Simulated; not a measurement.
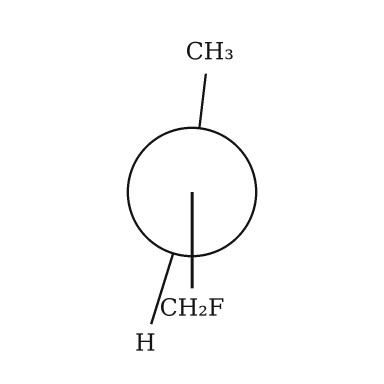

A Newman projection along the S–Al bond, sulfur in front; angles are drawn as computed, but eclipsed bonds slightly apart. Computed geometry: PBE0-D4/def2-TZVP optimisation. No frequency run is at hand to confirm it as a minimum.

Q: Which molecule is it?

A: C2H6AlFS, [CH3][AlH][S]CF

Q: What is the torsion angle from the front CH2F to the back CH3? The sign is positive where the front bond must turn clockwise to cover the back bond.

A: −173°, antiperiplanar (anti).

Cost: the PBE0-D4/def2-TZVP relaxation behind this (11 atoms in its input) took 42 s on 4 threads of Arm Neoverse V1. The host was shared, so the time is rough. The program was a development build.
